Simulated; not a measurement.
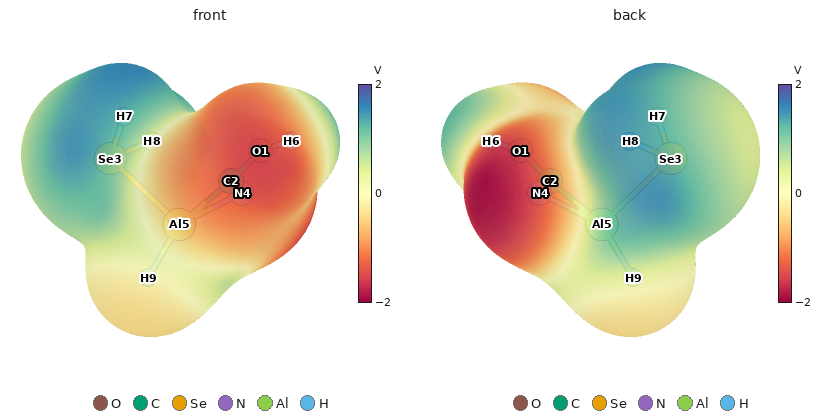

CH$_{4}$AlNOSe. The electrostatic potential painted on the density surface at 0.001 e/bohr³, seen from the front and from behind; the colour scale runs from red (negative) to blue (positive).

The calculation used an electronic-structure code, RKS r2SCAN/def2-SVP.

Input file:

```
crystal:
  periodic: [false, false, false]
  atoms:
    - { symbol: O, position_ang: [-0.1775, 1.173, 1.0163] }
    - { symbol: C, position_ang: [-0.1103, 0.047, 0.2464] }
    - { symbol: Se, position_ang: [0.4522, -1.5457, 1.1915] }
    - { symbol: "N", position_ang: [-1.1912, -0.1461, -0.6376] }
    - { symbol: Al, position_ang: [0.3839, 0.2662, -1.594] }
    - { symbol: H, position_ang: [-0.8938, 1.028, 1.7068] }
    - { symbol: H, position_ang: [1.8731, -0.8919, 1.493] }
    - { symbol: H, position_ang: [-0.58768, -2.64843, 0.98285] }
    - { symbol: H, position_ang: [1.121, 1.1847, -2.6339] }
basis:
  gaussian: { orbitals: def2-SVP }
hamiltonian:
  xc: r2scan
relax:
  f_tol: 0.02
  max_steps: 50
output:
  orbitals: {}
```

Run with:

```sh
dft run input.yaml --threads 2 --pin off --max-ram 3072MiB --backend cpu --events-out ev --progress --plain --runs-dir out
```

The fields are those of the run's last geometry, not of the input's.

Describe the electrostatic potential map.

The most negative region (about −2.0 V) lies over N4, the most positive (about +1.6 V) over Se3 and H7. N4 is a likely acceptor of a hydrogen bond.

Cost: the r2SCAN/def2-SVP relaxation behind this (9 atoms in its input) took 89 s (wall time) on 2 threads of Intel Xeon 6975P-C (Granite Rapids), with a peak memory of 0.23 GiB. The host was shared, and the program was a development build.
